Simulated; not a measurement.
## Al₁₂H₃C: geometry relaxation (part 2 of 3)

The same run, continued: Al₁₂H₃C (slab, 16 atoms in the cell); DFT PBEsol, scalar-relativistic, plane waves, PAW, PAW set soft_1, no spin polarisation; cutoff 420 eV, 3×3×1 k-mesh, Gaussian smearing of 0.1 eV. The input holds or restrains some coordinates. It belongs to a series of runs on one base structure; here: end point B relaxed.

Geometry of the input (Å; fractional positions):
```
5.7276  0.0000  0.0000
2.8638  4.9602  0.0000
0.0000  0.0000  15.6765
Al 0.1667  0.1667  0.0638
Al 0.6667  0.1667  0.0638
Al 0.1667  0.6667  0.0638
Al 0.6667  0.6667  0.0638
Al -0.1667  0.3333  0.2129
Al 0.3333  0.3333  0.2129
Al -0.1667  0.8333  0.2129
Al 0.3333  0.8333  0.2129
Al 0.0000  0.0000  0.3621
Al 0.5000  0.0000  0.3621
Al 0.0000  0.5000  0.3621
Al 0.5000  0.5000  0.3621
C  0.1667  0.6667  0.4361
H  0.1667  0.1667  0.3423
H  0.2201  0.4660  0.4718
H  0.3154  0.7180  0.4718
```

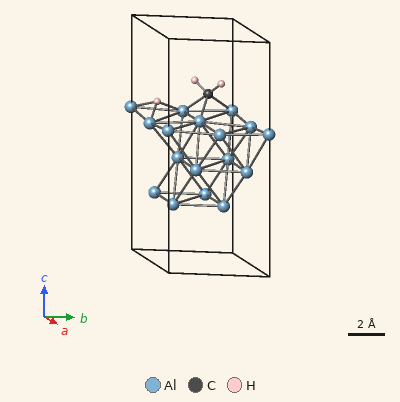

Fig. 1: The geometry at step 8 of the log (ball-and-stick view of the cell of the calculation, with the vacuum cut short, seen slightly off an axis).

### Log, continued
```
SCF iter   1: F=—  HF=-6584.761563 eV  |F-HF|=—  |Δ(HF+E_count)|=         —  Δρ=4.20e-3  dr2=6.34e-2  ethr=1.71e-3  ⟨swp⟩=3.6  Hψ=477  notcnv=0  defer=43
preconditioner: auto → LDOS  [metal: Δε(μ)=0.035 eV  Ē_g=7.553 eV  σ=0.100 eV  W_gap=0.19  n_scr=50 (ndim 8)  ℏωp=11.5 eV  f_vac=0.384  D(μ)=6.52/eV (n_scr^D=38)  β→1.0]
SCF iter   2: F=—  HF=-6584.744581 eV  |F-HF|=—  |Δ(HF+E_count)|=   1.70e-2  Δρ=8.82e-4  dr2=5.96e-3  ethr=1.47e-4  ⟨swp⟩=2.0  Hψ=336  notcnv=0  defer=43
SCF iter   3: F=—  HF=-6584.744100 eV  |F-HF|=—  |Δ(HF+E_count)|=   4.81e-4  Δρ=2.97e-4  dr2=8.82e-4  ethr=1.39e-5  ⟨swp⟩=2.0  Hψ=266  notcnv=0  defer=43
SCF iter   4: F=—  HF=-6584.743894 eV  |F-HF|=—  |Δ(HF+E_count)|=   2.06e-4  Δρ=7.55e-5  dr2=7.80e-5  ethr=2.05e-6  ⟨swp⟩=2.0  Hψ=256  notcnv=0  defer=43
SCF iter   5: F=-6584.743869 eV  HF=-6584.743885 eV  |F-HF|=1.66e-5  |Δ(HF+E_count)|=   8.56e-6  Δρ=3.16e-5  dr2=1.98e-5  ethr=1.81e-7  ⟨swp⟩=4.0  Hψ=539  notcnv=0
SCF 4 converged in 5 iterations: F = -6584.743869 eV  dr2 = 1.98e-5
relax step   4: F+E_penalty+E_count = -6584.74386872 eV  Δ(F+E_penalty+E_count) = -2.256e-1 eV  max|allowed force component| = 6.146e-1 eV/Å  Δτ_max = 0.1973 Å  (5 SCF iters, dr2 threshold 1.00e-4 eV, accepted)
SCF iter   1: F=—  HF=-6584.916809 eV  |F-HF|=—  |Δ(HF+E_count)|=         —  Δρ=4.20e-3  dr2=6.08e-2  ethr=1.48e-3  ⟨swp⟩=3.4  Hψ=473  notcnv=0  defer=44
preconditioner: auto → LDOS  [metal: Δε(μ)=0.031 eV  Ē_g=7.540 eV  σ=0.100 eV  W_gap=0.17  n_scr=50 (ndim 8)  ℏωp=11.5 eV  f_vac=0.385  D(μ)=6.50/eV (n_scr^D=38)  β→1.0]
SCF iter   2: F=—  HF=-6584.901707 eV  |F-HF|=—  |Δ(HF+E_count)|=   1.51e-2  Δρ=8.83e-4  dr2=7.18e-3  ethr=1.41e-4  ⟨swp⟩=2.0  Hψ=346  notcnv=0  defer=43
SCF iter   3: F=—  HF=-6584.900764 eV  |F-HF|=—  |Δ(HF+E_count)|=   9.43e-4  Δρ=3.01e-4  dr2=1.10e-3  ethr=1.67e-5  ⟨swp⟩=2.0  Hψ=267  notcnv=0  defer=43
SCF iter   4: F=—  HF=-6584.900531 eV  |F-HF|=—  |Δ(HF+E_count)|=   2.33e-4  Δρ=7.09e-5  dr2=8.86e-5  ethr=2.56e-6  ⟨swp⟩=2.2  Hψ=281  notcnv=0  defer=43
SCF iter   5: F=-6584.900506 eV  HF=-6584.900525 eV  |F-HF|=1.98e-5  |Δ(HF+E_count)|=   5.70e-6  Δρ=3.06e-5  dr2=2.31e-5  ethr=2.03e-7  ⟨swp⟩=4.0  Hψ=532  notcnv=0
SCF 5 converged in 5 iterations: F = -6584.900506 eV  dr2 = 2.31e-5
relax step   5: F+E_penalty+E_count = -6584.90050563 eV  Δ(F+E_penalty+E_count) = -1.566e-1 eV  max|allowed force component| = 3.834e-1 eV/Å  Δτ_max = 0.1993 Å  (5 SCF iters, dr2 threshold 8.74e-5 eV, accepted)
iter 1 solved again at ethr=5.02e-4 eV; its pass at ethr=3.10e-3 eV (dr2=2.16e-1 eV) is discarded
SCF iter   1: F=—  HF=-6585.010712 eV  |F-HF|=—  |Δ(HF+E_count)|=         —  Δρ=8.40e-3  dr2=2.23e-1  ethr=5.02e-4  ⟨swp⟩=1.4  Hψ=771  notcnv=0  defer=42
preconditioner: auto → LDOS  [metal: Δε(μ)=0.041 eV  Ē_g=7.517 eV  σ=0.100 eV  W_gap=0.23  n_scr=50 (ndim 8)  ℏωp=11.5 eV  f_vac=0.384  D(μ)=6.56/eV (n_scr^D=38)  β→1.0]
SCF iter   2: F=—  HF=-6584.974769 eV  |F-HF|=—  |Δ(HF+E_count)|=   3.59e-2  Δρ=2.49e-3  dr2=5.30e-2  ethr=5.02e-4  ⟨swp⟩=2.2  Hψ=297  notcnv=0  defer=42
SCF iter   3: F=—  HF=-6584.958326 eV  |F-HF|=—  |Δ(HF+E_count)|=   1.64e-2  Δρ=5.46e-4  dr2=2.94e-3  ethr=1.23e-4  ⟨swp⟩=2.0  Hψ=309  notcnv=0  defer=42
SCF iter   4: F=—  HF=-6584.957688 eV  |F-HF|=—  |Δ(HF+E_count)|=   6.38e-4  Δρ=1.12e-4  dr2=1.33e-4  ethr=6.83e-6  ⟨swp⟩=2.0  Hψ=254  notcnv=0  defer=42
SCF iter   5: F=-6584.957651 eV  HF=-6584.957684 eV  |F-HF|=3.28e-5  |Δ(HF+E_count)|=   4.50e-6  Δρ=4.18e-5  dr2=3.84e-5  ethr=1.33e-7  ⟨swp⟩=3.4  Hψ=672  notcnv=0
SCF 6 converged in 5 iterations: F = -6584.957651 eV  dr2 = 3.84e-5
  greatest PAW one-centre occupation: 0.643 electrons in one spin orbital (limit 2), on the C atom at site 12 (counted from 0), in its partial waves of l = 0
relax step   6: F+E_penalty+E_count = -6584.95765070 eV  Δ(F+E_penalty+E_count) = -5.715e-2 eV  max|allowed force component| = 2.103e-1 eV/Å  Δτ_max = 0.2000 Å  (5 SCF iters, dr2 threshold 5.72e-5 eV, accepted)
iter 1 solved again at ethr=2.34e-4 eV; its pass at ethr=3.10e-3 eV (dr2=1.01e-1 eV) is discarded
SCF iter   1: F=—  HF=-6585.012838 eV  |F-HF|=—  |Δ(HF+E_count)|=         —  Δρ=5.38e-3  dr2=1.01e-1  ethr=2.34e-4  ⟨swp⟩=1.2  Hψ=716  notcnv=0  defer=42
preconditioner: auto → LDOS  [metal: Δε(μ)=0.061 eV  Ē_g=7.485 eV  σ=0.100 eV  W_gap=0.33  n_scr=50 (ndim 8)  ℏωp=11.5 eV  f_vac=0.380  D(μ)=6.11/eV (n_scr^D=36)  β→1.0]
SCF iter   2: F=—  HF=-6584.996415 eV  |F-HF|=—  |Δ(HF+E_count)|=   1.64e-2  Δρ=1.54e-3  dr2=2.42e-2  ethr=2.34e-4  ⟨swp⟩=2.0  Hψ=279  notcnv=0  defer=42
SCF iter   3: F=—  HF=-6584.990588 eV  |F-HF|=—  |Δ(HF+E_count)|=   5.83e-3  Δρ=5.00e-4  dr2=2.87e-3  ethr=5.63e-5  ⟨swp⟩=2.0  Hψ=268  notcnv=0  defer=42
SCF iter   4: F=—  HF=-6584.990021 eV  |F-HF|=—  |Δ(HF+E_count)|=   5.68e-4  Δρ=1.16e-4  dr2=1.06e-4  ethr=6.68e-6  ⟨swp⟩=2.6  Hψ=325  notcnv=0  defer=42
SCF iter   5: F=—  HF=-6584.990012 eV  |F-HF|=—  |Δ(HF+E_count)|=   8.27e-6  Δρ=3.57e-5  dr2=3.37e-5  ethr=2.47e-7  ⟨swp⟩=2.2  Hψ=246  notcnv=0  defer=42
SCF iter   6: F=-6584.990008 eV  HF=-6584.990009 eV  |F-HF|=1.06e-6  |Δ(HF+E_count)|=   2.90e-6  Δρ=1.11e-5  dr2=1.45e-6  ethr=3.09e-8  ⟨swp⟩=4.2  Hψ=540  notcnv=0
SCF 7 converged in 6 iterations: F = -6584.990008 eV  dr2 = 1.45e-6
relax step   7: F+E_penalty+E_count = -6584.99000830 eV  Δ(F+E_penalty+E_count) = -3.236e-2 eV  max|allowed force component| = 1.039e-1 eV/Å  Δτ_max = 0.1711 Å  (6 SCF iters, dr2 threshold 1.33e-5 eV, accepted)
SCF iter   1: F=—  HF=-6585.029331 eV  |F-HF|=—  |Δ(HF+E_count)|=         —  Δρ=5.62e-3  dr2=1.18e-1  ethr=1.13e-3  ⟨swp⟩=4.0  Hψ=513  notcnv=0  defer=41
preconditioner: auto → LDOS  [metal: Δε(μ)=0.078 eV  Ē_g=7.470 eV  σ=0.100 eV  W_gap=0.41  n_scr=50 (ndim 8)  ℏωp=11.5 eV  f_vac=0.381  D(μ)=5.63/eV (n_scr^D=36)  β→1.0]
SCF iter   2: F=—  HF=-6585.002119 eV  |F-HF|=—  |Δ(HF+E_count)|=   2.72e-2  Δρ=1.88e-3  dr2=2.85e-2  ethr=2.75e-4  ⟨swp⟩=2.0  Hψ=360  notcnv=0  defer=44
SCF iter   3: F=—  HF=-6584.993381 eV  |F-HF|=—  |Δ(HF+E_count)|=   8.74e-3  Δρ=3.70e-4  dr2=1.74e-3  ethr=6.64e-5  ⟨swp⟩=2.0  Hψ=253  notcnv=0  defer=44
SCF iter   4: F=—  HF=-6584.993072 eV  |F-HF|=—  |Δ(HF+E_count)|=   3.09e-4  Δρ=9.85e-5  dr2=9.55e-5  ethr=4.05e-6  ⟨swp⟩=2.0  Hψ=276  notcnv=0  defer=41
SCF iter   5: F=—  HF=-6584.993066 eV  |F-HF|=—  |Δ(HF+E_count)|=   6.37e-6  Δρ=3.80e-5  dr2=3.41e-5  ethr=2.22e-7  ⟨swp⟩=2.0  Hψ=229  notcnv=0  defer=41
SCF iter   6: F=—  HF=-6584.993063 eV  |F-HF|=—  |Δ(HF+E_count)|=   2.81e-6  Δρ=1.43e-5  dr2=3.21e-6  ethr=7.92e-8  ⟨swp⟩=1.6  Hψ=219  notcnv=0  defer=41
SCF iter   7: F=-6584.993062 eV  HF=-6584.993062 eV  |F-HF|=3.75e-7  |Δ(HF+E_count)|=   2.86e-7  Δρ=5.72e-6  dr2=5.28e-7  ethr=6.13e-9  ⟨swp⟩=4.4  Hψ=549  notcnv=0
SCF 8 converged in 7 iterations: F = -6584.993062 eV  dr2 = 5.28e-7
relax step   8: F+E_penalty+E_count = -6584.99306210 eV  Δ(F+E_penalty+E_count) = -3.054e-3 eV  max|allowed force component| = 7.115e-2 eV/Å  Δτ_max = 0.0991 Å  (7 SCF iters, dr2 threshold 2.64e-6 eV, accepted)
SCF iter   1: F=—  HF=-6585.004013 eV  |F-HF|=—  |Δ(HF+E_count)|=         —  Δρ=2.40e-3  dr2=2.44e-2  ethr=6.62e-4  ⟨swp⟩=2.2  Hψ=431  notcnv=0  defer=44
preconditioner: auto → LDOS  [metal: Δε(μ)=0.068 eV  Ē_g=7.489 eV  σ=0.100 eV  W_gap=0.36  n_scr=50 (ndim 8)  ℏωp=11.5 eV  f_vac=0.384  D(μ)=5.91/eV (n_scr^D=36)  β→1.0]
SCF iter   2: F=—  HF=-6584.999787 eV  |F-HF|=—  |Δ(HF+E_count)|=   4.23e-3  Δρ=1.19e-3  dr2=1.11e-2  ethr=5.68e-5  ⟨swp⟩=2.0  Hψ=348  notcnv=0  defer=41
SCF iter   3: F=—  HF=-6584.996866 eV  |F-HF|=—  |Δ(HF+E_count)|=   2.92e-3  Δρ=1.71e-4  dr2=2.65e-4  ethr=2.58e-5  ⟨swp⟩=2.0  Hψ=267  notcnv=0  defer=41
SCF iter   4: F=—  HF=-6584.996866 eV  |F-HF|=—  |Δ(HF+E_count)|=   9.21e-8  Δρ=3.50e-5  dr2=8.53e-6  ethr=6.16e-7  ⟨swp⟩=2.0  Hψ=259  notcnv=0  defer=41
SCF iter   5: F=-6584.996865 eV  HF=-6584.996865 eV  |F-HF|=4.94e-7  |Δ(HF+E_count)|=   4.63e-7  Δρ=8.81e-6  dr2=9.49e-7  ethr=2.88e-9  ⟨swp⟩=5.0  Hψ=649  notcnv=0
SCF 9 converged in 5 iterations: F = -6584.996865 eV  dr2 = 9.49e-7
  greatest PAW one-centre occupation: 0.645 electrons in one spin orbital (limit 2), on the C atom at site 12 (counted from 0), in its partial waves of l = 0
relax step   9: F+E_penalty+E_count = -6584.99686487 eV  Δ(F+E_penalty+E_count) = -3.803e-3 eV  max|allowed force component| = 9.843e-2 eV/Å  Δτ_max = 0.0491 Å  (5 SCF iters, dr2 threshold 1.24e-6 eV, accepted)
SCF iter   1: F=—  HF=-6585.002491 eV  |F-HF|=—  |Δ(HF+E_count)|=         —  Δρ=1.91e-3  dr2=1.22e-2  ethr=4.34e-4  ⟨swp⟩=2.6  Hψ=460  notcnv=0  defer=39
preconditioner: auto → LDOS  [metal: Δε(μ)=0.075 eV  Ē_g=7.474 eV  σ=0.100 eV  W_gap=0.40  n_scr=50 (ndim 8)  ℏωp=11.5 eV  f_vac=0.382  D(μ)=5.74/eV (n_scr^D=36)  β→1.0]
SCF iter   2: F=—  HF=-6585.000090 eV  |F-HF|=—  |Δ(HF+E_count)|=   2.40e-3  Δρ=7.22e-4  dr2=3.90e-3  ethr=2.83e-5  ⟨swp⟩=2.0  Hψ=334  notcnv=0  defer=39
SCF iter   3: F=—  HF=-6584.999072 eV  |F-HF|=—  |Δ(HF+E_count)|=   1.02e-3  Δρ=1.34e-4  dr2=1.56e-4  ethr=9.06e-6  ⟨swp⟩=2.0  Hψ=253  notcnv=0  defer=39
SCF iter   4: F=—  HF=-6584.999039 eV  |F-HF|=—  |Δ(HF+E_count)|=   3.32e-5  Δρ=2.78e-5  dr2=9.48e-6  ethr=3.62e-7  ⟨swp⟩=2.0  Hψ=258  notcnv=0  defer=39
SCF iter   5: F=-6584.999037 eV  HF=-6584.999037 eV  |F-HF|=3.25e-7  |Δ(HF+E_count)|=   1.24e-6  Δρ=9.49e-6  dr2=7.39e-7  ethr=1.06e-8  ⟨swp⟩=5.0  Hψ=615  notcnv=0
SCF 10 converged in 5 iterations: F = -6584.999037 eV  dr2 = 7.39e-7
  greatest PAW one-centre occupation: 0.644 electrons in one spin orbital (limit 2), on the C atom at site 12 (counted from 0), in its partial waves of l = 0
relax step  10: F+E_penalty+E_count = -6584.99903710 eV  Δ(F+E_penalty+E_count) = -2.172e-3 eV  max|allowed force component| = 1.382e-2 eV/Å  Δτ_max = 0.0476 Å  (5 SCF iters, dr2 threshold 4.54e-6 eV, accepted)
iter 1 solved again at ethr=1.72e-9 eV; its pass at ethr=3.10e-3 eV (dr2=7.42e-7 eV) is discarded
SCF iter   1: F=—  HF=-6584.999045 eV  |F-HF|=—  |Δ(HF+E_count)|=         —  Δρ=9.51e-6  dr2=7.41e-7  ethr=1.72e-9  ⟨swp⟩=1.0  Hψ=500  notcnv=0  defer=39
preconditioner: auto → LDOS  [metal: Δε(μ)=0.076 eV  Ē_g=7.475 eV  σ=0.100 eV  W_gap=0.40  n_scr=50 (ndim 8)  ℏωp=11.5 eV  f_vac=0.382  D(μ)=5.74/eV (n_scr^D=36)  β→1.0]
SCF iter   2: F=—  HF=-6584.999037 eV  |F-HF|=—  |Δ(HF+E_count)|=   7.60e-6  Δρ=3.69e-6  dr2=1.79e-7  ethr=1.72e-9  ⟨swp⟩=2.6  Hψ=265  notcnv=0  defer=39
SCF iter   3: F=-6584.999037 eV  HF=-6584.999037 eV  |F-HF|=5.44e-8  |Δ(HF+E_count)|=   1.35e-8  Δρ=2.22e-6  dr2=7.66e-8  ethr=2.33e-10  ⟨swp⟩=4.8  Hψ=576  notcnv=0
SCF 11 converged in 3 iterations: F = -6584.999037 eV  dr2 = 7.66e-8
relax step  11: F+E_penalty+E_count = -6584.99903739 eV  Δ(F+E_penalty+E_count) = -2.959e-7 eV  max|allowed force component| = 1.389e-2 eV/Å  Δτ_max = 0.0000 Å  (3 SCF iters, accepted)
SCF converged after 3 iterations
Free energy (F): -6584.999037 eV
Harris-Foulkes:  -6584.999037 eV  (|F-HF|=5.44e-8)
Internal energy: -6584.970325 eV  (E = F + TS)
E sigma→0 (E₀):  -6584.984681 eV
Entropy (-TS):   -0.028713 eV (-1.795 meV/atom)
Fermi energy:    1.824804 eV
--- Per-component energies (eV) ---
  E_band       = -129.724410
  E_kinetic    = 392.401867
  E_local      = -4026.990302  (includes V_loc(G=0)·N_el)
  E_nonlocal   = 147.559919
  E_hartree    = 1923.263882
  E_xc         = -516.956707
  E_vxc        = -437.595269  (∫ρ·V_xc dr)
  E_paw        = -5578.571366  (= ΣΔE_a)
  E_vpaw       = -51.624489  (= ΣTr[D̂ρ^β])
  E_aug_tail   = -0.002944  (compensation charges beyond the density's cutoff)
  E_ewald      = 1074.074558
  E_core_change = 0.250769  (= ΣΔE_core)
  E_smearing   = -0.028713  (= −TS)
  E_closure    = 0.000000  (closes the sum)
  Σ components = -6584.999037   (vs F -6584.999037, Δ=0.00e0)
--- Forces (eV/Å), atoms counted from 1 ---
  atom   1  Al    -0.02179985    -0.02874652     0.06853031
  atom   2  Al     0.03485222     0.11544993    -0.09053978
  atom   3  Al     0.06234764    -0.05700172     0.07162666
  atom   4  Al    -0.07652447    -0.03759774    -0.05987300
  atom   5  Al    -0.00270415    -0.00746404    -0.00516494
  atom   6  Al    -0.00714693    -0.00696750     0.00272384
  atom   7  Al    -0.01266761    -0.00745385    -0.00549790
  atom   8  Al     0.00014469    -0.00328635     0.00133994
  atom   9  Al     0.00557206    -0.00304159     0.01388864
  atom  10  Al     0.00251253    -0.00079284    -0.00176057
  atom  11  Al     0.01211458     0.00647824     0.00988998
  atom  12  Al    -0.00069070     0.00899183     0.00747752
  atom  13  C      0.00180117     0.01190672    -0.00961579
  atom  14  H     -0.00526281     0.00617706     0.00193381
  atom  15  H     -0.00404844     0.00615622    -0.00886647
  atom  16  H      0.01151596    -0.00289579     0.00411134
  max |Σ_I F_I| component: 2.04e-4 eV/Å
--- Relaxed structure (11 steps of the walk, 11 accepted, 0 SCFs on fresh bases) ---
  F+E_penalty+E_count = -6584.99903739 eV   max|allowed force component| = 1.389e-2 eV/Å
  atoms:
    - { symbol: Al, position: [0.16666668, 0.16666666000000002, 0.0637896] }
    - { symbol: Al, position: [0.6666666800000001, 0.16666666000000002, 0.0637896] }
    - { symbol: Al, position: [0.16666674000000004, 0.66666663, 0.0637896] }
    - { symbol: Al, position: [0.6666667300000001, 0.66666663, 0.0637896] }
    - { symbol: Al, position: [-0.15765629347014518, 0.3351858376881011, 0.2081695016872321] }
    - { symbol: Al, position: [0.3387130322586308, 0.3387671453516693, 0.21052184535408275] }
    - { symbol: Al, position: [-0.1567266796198873, 0.8387354807439573, 0.2072085890410246] }
    - { symbol: Al, position: [0.34008060856364947, 0.8344781851304741, 0.21112781841456085] }
    - { symbol: Al, position: [-0.03108011372191972, 0.012391970030686945, 0.36032763242753296] }
    - { symbol: Al, position: [0.5107150744335006, -0.0038447502786750224, 0.3473706828024487] }
    - { symbol: Al, position: [-0.023861721415410014, 0.5229677756919305, 0.3523412884087453] }
    - { symbol: Al, position: [0.5224392609194196, 0.4836857222153165, 0.3610479294487126] }
    - { symbol: C, position: [0.19716407498852317, 0.6874012611630675, 0.4364753503366067] }
    - { symbol: H, position: [0.1828409518820372, 0.18574080994551823, 0.4004322894005388] }
    - { symbol: H, position: [0.12270975760622704, 0.5871683128988601, 0.4805696122862147] }
    - { symbol: H, position: [0.268645958098093, 0.7907630625031224, 0.4803915657537367] }
```

Time and hardware: the PBEsol relaxation behind this (16 atoms in its input) took 46 s on one thread of Arm Neoverse V2, with a peak memory of 0.5 GiB. Command: `dft run input.yaml --threads 1 --pin off --max-ram 3072MiB --backend cpu --events-out ev --progress --plain --runs-dir out`. The host was shared, and the program was a development build.
